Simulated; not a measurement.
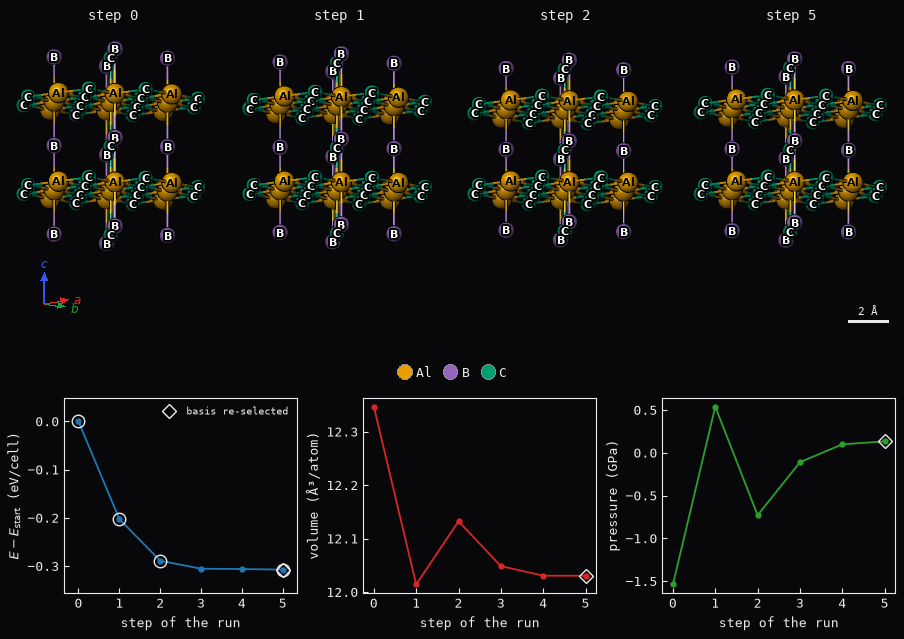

Frames of a relaxation of a crystal of Al2BC3 (a generated structure, set up in P4/mmm) (coarse preliminary run), marked on the history of the run. A ball-and-stick model of the cell of the calculation, seen from a free direction.

Method: DFT PBE, scalar-relativistic, plane waves, PAW.

The input:
```yaml
crystal:
  lattice:
    - [4.04919626, 0.0, 0.0]
    - [0.0, 4.04919626, 0.0]
    - [0.0, 0.0, 4.51830102]
  atoms:
    - { symbol: Al, position: [0.0, 0.0, 0.0] }
    - { symbol: Al, position: [0.5, 0.5, 0.0] }
    - { symbol: B, position: [0.0, 0.0, 0.5] }
    - { symbol: C, position: [0.5, 0.0, 0.0] }
    - { symbol: C, position: [0.0, 0.5, 0.0] }
    - { symbol: C, position: [0.5, 0.5, 0.5] }
basis:
  ecutwfc: 420
kpoints:
  mp_grid: { grid: [4, 4, 4] }
hamiltonian:
  xc: pbe
scf:
  occupations: { method: gaussian, width: 0.1 }
  lower_state_search: "off"
output:
  forces: true
  stress: true
  eigenvalues: true
relax:
  adjacent_minimum: "off"
  f_tol: 0.04
  max_steps: 70
  cell: { stress_tol: 0.4 }
```

Launched with:
```bash
dft run input.yaml --threads 1 --pin off --max-ram 2560MiB --backend cpu --events-out ev --progress --plain --runs-dir out
```

What happens along the run?

No atom moves by more than 0.005 Å relative to the cell. The volume changes by −2.6 %, with a = b 4.049 → 4.159 Å (+2.7 %), c 4.518 → 4.173 Å (−7.6 %). Some distances before and after: Al1–B3 2.259 → 2.087 Å, Al2–C6 2.259 → 2.087 Å, Al1–C4 2.025 → 2.079 Å. The space group stays P4/mmm (No. 123). After 4 accepted moves (5 points after the start) the energy has fallen by 0.307 eV per cell of the calculation. All forces vanish by symmetry, so only the cell relaxes. Pressure: −1.54 GPa at the start and 0.13 GPa at the end. At 1 point the geometry stayed and the basis and grid were re-selected for the new cell (energy shift of 1.2 meV per cell of the calculation at most each time). The run took 24 s on 1 thread of Intel(R) Xeon(R) Processor @ 2.50GHz (Skylake/Cascade Lake), with other jobs on the host, peak memory 0.36 GiB. Energy changes below include the shifts from bases selected anew. From step 0 to 1: volume −2.7 %, energy −0.202 eV per cell of the calculation. From step 1 to 2: volume +1.0 %, energy −86.4 meV per cell of the calculation. From step 2 to 5: volume −0.8 %, energy −18.4 meV per cell of the calculation.

Limits of the set-up: the k-point mesh may be coarse for a cell with partly filled bands.
